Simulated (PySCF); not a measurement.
# n-isopropylacetamide (C₅H₁₁NO): a tour of settings

Which settings matter for n-isopropylacetamide (C₅H₁₁NO) (`CC(=O)NC(C)C`), and how do bad ones show?

Programs: PySCF 2.14.0, with density-fitted response routines of our own. Each step states its level of theory. These are calculated values for one molecule in the gas phase, unless marked as measured. Atoms are numbered from 0 throughout.

**1. Starting geometry**

18 atoms, charge 0, multiplicity 1; geometry from: GFN2-xTB.

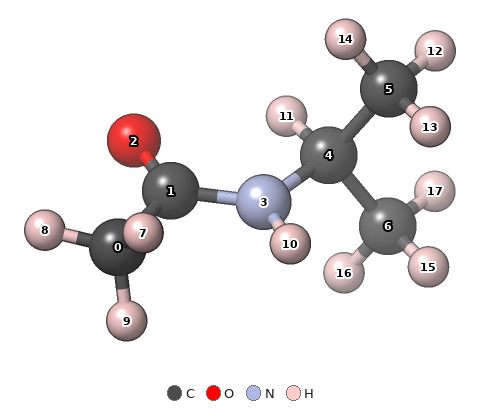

As it starts; carbon dark grey, oxygen red, nitrogen light blue, hydrogen pink, atoms numbered.

**2. TDDFT and polarisability: PBE0/def2-SVPD**

Job settings and geometry (Å):

```
{"job": {"kind": "uv", "xc": "PBE0", "basis": "def2-SVPD", "nstates": 6, "ntriplets": 2, "tda": false}, "charge": 0, "multiplicity": 1}
C      2.722644     0.287628     0.668402
C      1.598777    -0.351306    -0.124995
O      1.769757    -1.233232    -0.938100
N      0.381415     0.166958     0.156688
C     -0.846431    -0.280657    -0.470239
C     -1.759607    -0.932864     0.566564
C     -1.537987     0.892052    -1.161392
H      2.513005     0.235610     1.734343
H      3.650400    -0.235042     0.456870
H      2.829224     1.331811     0.381202
H      0.298575     0.888228     0.855636
H     -0.542429    -1.024728    -1.213196
H     -2.656538    -1.316623     0.088319
H     -2.053515    -0.207775     1.323816
H     -1.245706    -1.758239     1.053454
H     -1.816209     1.651926    -0.433095
H     -0.876022     1.341010    -1.897493
H     -2.438114     0.551559    -1.665105
```

With the program's defaults for keys left out, this is: TDDFT PBE0/def2-SVPD, vertical, gas phase, core orbitals frozen in the response.

Launch:

```sh
$ OMP_NUM_THREADS=1 python probes_run.py task.json out
```

The driver reads the jobs from task.json and runs them one after another.

The program printed:

```text
coarse grid: 14400 points
cycle   1  E = -326.3570373342  dE =  8.132e-01  |g| = 8.367e-01  |ddm| = 6.402e+00
cycle   2  E = -325.8963875004  dE =  4.606e-01  |g| = 1.725e+00  |ddm| = 4.531e+00
cycle   3  E = -326.4990762621  dE = -6.027e-01  |g| = 2.167e-01  |ddm| = 3.652e+00
cycle   4  E = -326.5091596570  dE = -1.008e-02  |g| = 6.839e-02  |ddm| = 3.619e-01
cycle   5  E = -326.5100779230  dE = -9.183e-04  |g| = 2.351e-02  |ddm| = 1.062e-01
cycle   6  E = -326.5101990944  dE = -1.212e-04  |g| = 4.160e-03  |ddm| = 3.655e-02
cycle   7  E = -326.5102026311  dE = -3.537e-06  |g| = 9.481e-04  |ddm| = 7.879e-03
final grid: 137336 points
cycle   8  E = -326.5601624042  dE = -3.231e-05  |g| = 1.257e-02  |ddm| = 1.499e-01
cycle   9  E = -326.5600873615  dE =  7.504e-05  |g| = 2.305e-02  |ddm| = 4.297e-02
cycle  10  E = -326.5601951578  dE = -1.078e-04  |g| = 2.786e-03  |ddm| = 2.968e-02
cycle  11  E = -326.5601968885  dE = -1.731e-06  |g| = 1.777e-04  |ddm| = 3.903e-03
cycle  12  E = -326.5601968947  dE = -6.244e-09  |g| = 9.980e-05  |ddm| = 6.172e-04
cycle  13  E = -326.5601968971  dE = -2.382e-09  |g| = 1.954e-05  |ddm| = 1.943e-04
cycle  14  E = -326.5601968972  dE = -8.981e-11  |g| = 4.675e-06  |ddm| = 4.776e-05
converged SCF energy = -326.5601968972

Static polarisability (au): isotropic 73.742, principal 64.535 70.015 86.677

Singlet excitations
state   eV       nm        f      main configurations
  1   5.8357    212.5   0.00074   H->L+1 0.90
  2   6.5168    190.3   0.00587   H-1->L 0.87, H->L 0.10
  3   6.6409    186.7   0.01421   H->L 0.86, H-1->L 0.10
  4   7.1358    173.7   0.20233   H-1->L+1 0.84
  5   7.4539    166.3   0.00304   H-1->L+2 0.73, H->L+2 0.13, H-1->L+3 0.10
  6   7.5533    164.1   0.01038   H->L+2 0.73, H-1->L+2 0.14

Triplet excitations (Tamm-Dancoff, eV): 5.3259 5.4742
```

Wall time 29 s (1 thread of AMD EPYC 7R13, shared host); peak memory 0.87 GiB.

The orbitals next to the gap, with their largest atomic shares:

| orbital | eV | atoms |
| --- | --- | --- |
| HOMO−3 | -9.89 | C6 17 %, C5 17 %, O2 17 % |
| HOMO−2 | -9.75 | C4 27 %, H11 16 %, C5 15 % |
| HOMO−1 | -7.33 | N3 42 %, O2 28 %, C1 9 % |
| HOMO | -7.26 | O2 67 %, C1 10 %, C0 9 % |
| LUMO | 0.41 | H10 15 %, C0 12 %, C6 11 % |
| LUMO+1 | 0.78 | C1 32 %, O2 25 %, N3 10 % |
| LUMO+2 | 1.15 | C0 17 %, C6 10 %, C5 9 % |

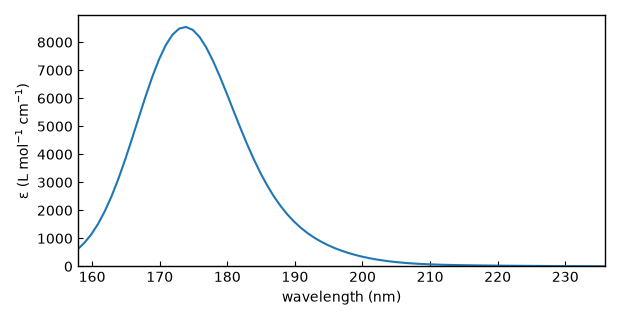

Absorption spectrum: each of the 6 states is a Gaussian band of 0.4 eV half-width at 1/e. Beyond the last state computed it falls off for lack of states.

Ground-state properties from the same run:

| property | computed |
| --- | --- |
| dipole moment (D) | 3.79 |
| polarisability (Å³) | 10.93 |
| HOMO–LUMO gap (eV) | 7.66 |
| −ε(HOMO) (eV) | 7.26 |

**3. Shielding tensors: KT3/pcSseg-0**

Settings changed since step 2:

```diff
@@ -1,2 +1,2 @@
-{"job": {"kind": "uv", "xc": "PBE0", "basis": "def2-SVPD", "nstates": 6, "ntriplets": 2, "tda": false}, "charge": 0, "multiplicity": 1}
+{"job": {"kind": "nmr", "xc": "KT3", "basis": "pcSseg-0", "pop": false, "grid": 3, "scf": {"damp": 0.3}}, "charge": 0, "multiplicity": 1}
 C      2.722644     0.287628     0.668402
```

Level: GIAO KT3/pcSseg-0 NMR shielding, non-relativistic, gas phase.

The program printed:

```text
damping 0.30 in the first 6 cycles
final grid: 206464 points
cycle   1  E = -331.1602779636  dE =  7.127e-01  |g| = 9.671e-01  |ddm| = 4.043e+00
cycle   2  E = -330.8990149228  dE =  2.613e-01  |g| = 1.487e+00  |ddm| = 3.640e+00
cycle   3  E = -330.6760751229  dE =  2.229e-01  |g| = 1.836e+00  |ddm| = 4.318e+00
cycle   4  E = -328.1772838942  dE =  2.499e+00  |g| = 3.281e+00  |ddm| = 8.766e+00
cycle   5  E = -327.4156051002  dE =  7.617e-01  |g| = 4.099e+00  |ddm| = 9.665e+00
cycle   6  E = -308.4782983006  dE =  1.894e+01  |g| = 6.585e+00  |ddm| = 2.510e+01
cycle   7  E = -216.7866764473  dE =  9.169e+01  |g| = 8.674e+00  |ddm| = 7.487e+01
cycle   8  E = -249.9925774025  dE = -3.321e+01  |g| = 1.021e+01  |ddm| = 9.693e+01
cycle   9  E = -330.4408240468  dE = -8.045e+01  |g| = 1.917e+00  |ddm| = 6.645e+01
cycle  10  E = -321.5456757677  dE =  8.895e+00  |g| = 3.575e+00  |ddm| = 2.228e+01
cycle  11  E = -331.2833594229  dE = -9.738e+00  |g| = 5.728e-01  |ddm| = 2.234e+01
cycle  12  E = -331.2908053290  dE = -7.446e-03  |g| = 5.554e-01  |ddm| = 1.882e+00
cycle  13  E = -331.3553816949  dE = -6.458e-02  |g| = 2.041e-01  |ddm| = 7.683e-01
cycle  14  E = -331.3578322354  dE = -2.451e-03  |g| = 1.833e-01  |ddm| = 1.910e-01
cycle  15  E = -331.3646992950  dE = -6.867e-03  |g| = 5.967e-02  |ddm| = 1.936e-01
cycle  16  E = -331.3654206801  dE = -7.214e-04  |g| = 1.987e-02  |ddm| = 1.232e-01
cycle  17  E = -331.3655131497  dE = -9.247e-05  |g| = 5.873e-03  |ddm| = 3.219e-02
cycle  18  E = -331.3655220346  dE = -8.885e-06  |g| = 1.419e-03  |ddm| = 9.181e-03
cycle  19  E = -331.3655225149  dE = -4.804e-07  |g| = 2.974e-04  |ddm| = 2.377e-03
cycle  20  E = -331.3655225359  dE = -2.098e-08  |g| = 7.695e-05  |ddm| = 3.870e-04
cycle  21  E = -331.3655225373  dE = -1.414e-09  |g| = 7.070e-06  |ddm| = 9.801e-05
cycle  22  E = -331.3655225373  dE = -9.095e-12  |g| = 4.687e-06  |ddm| = 1.789e-05
converged SCF energy = -331.3655225373

GIAO shielding tensors (ppm)
atom      isotropic    diamagn.    paramagn.     s11        s22        s33       span
  0 C      165.090     249.761     -84.672    137.860    159.611    197.797     59.936
  1 C       30.915     246.956    -216.041    -59.193     53.457     98.481    157.674
  2 O      -88.204     398.255    -486.459   -414.896   -191.318    341.601    756.497
  3 N      125.865     337.192    -211.327     34.579    141.539    201.475    166.896
  4 C      149.726     241.403     -91.677    117.215    161.437    170.527     53.312
  5 C      163.733     248.068     -84.334    145.155    155.820    190.226     45.071
  6 C      164.197     247.926     -83.728    146.164    156.006    190.421     44.257
  7 H       31.240      29.398       1.842     27.245     30.771     35.703      8.458
  8 H       31.811      29.024       2.787     28.664     29.575     37.195      8.531
  9 H       30.996      29.096       1.900     27.177     30.186     35.626      8.449
 10 H       30.148      37.209      -7.061     24.987     31.408     34.048      9.061
 11 H       28.888      32.158      -3.270     25.220     29.070     32.374      7.154
 12 H       32.079      31.377       0.702     27.950     29.535     38.752     10.802
 13 H       32.292      31.057       1.235     29.365     30.530     36.981      7.615
 14 H       31.799      30.357       1.442     27.719     29.881     37.797     10.078
 15 H       32.281      30.997       1.284     29.282     30.562     36.998      7.716
 16 H       31.832      30.301       1.531     27.812     29.734     37.952     10.140
 17 H       32.077      31.278       0.798     27.903     29.599     38.729     10.825
```

Wall time 23 s (1 thread of AMD EPYC 7R13, shared host); peak memory 0.51 GiB.

The references, computed at this level on geometries of the same kind, shield at (ppm): 1H TMS 33.37, 13C TMS 191.7, 15N NH3 261.5, 17O H2O 326.5. Their shielding less the atom's gives the shift. The references are single molecules in the gas phase, so shifts against H2O, NH3, PH3, H3PO4 or CFCl3 are not on the usual liquid scales and can be off by tens of ppm. Atoms listed in one row are averaged.

| atoms | environment | σ (ppm) | δ (ppm) |
| --- | --- | --- | --- |
| C1 | amide carbonyl carbon | 30.9 | 160.8 |
| C4 | sp3 CH bonded to N | 149.7 | 42.0 |
| C5, C6 | methyl carbon | 164.0 | 27.7 |
| C0 | methyl carbon α to a carbonyl | 165.1 | 26.6 |
| H11 | hydrogen on an sp3 CH bonded to N | 28.89 | 4.48 |
| H10 | hydrogen on an amide-type nitrogen | 30.15 | 3.22 |
| H7, H8, H9 | hydrogen on a methyl carbon α to a carbonyl | 31.35 | 2.02 |
| H12, H13, H14, H15, H16, H17 | hydrogen on a methyl carbon | 32.06 | 1.30 |
| O2 | amide-type carbonyl oxygen | -88.2 | 414.7 |
| N3 | amide-type nitrogen | 125.9 | 135.6 |

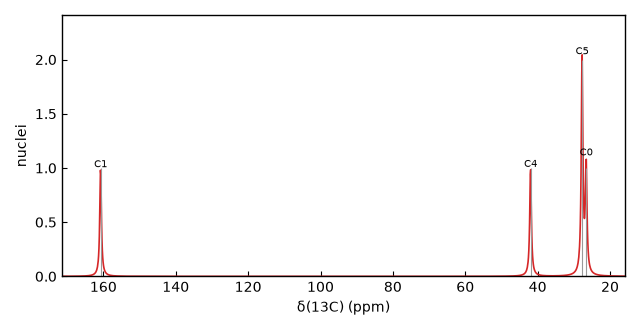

13C lines at the computed shifts, without couplings. Lines are broadened to a width of 0.54 ppm (Lorentzian).

[end of part 1 of 2]
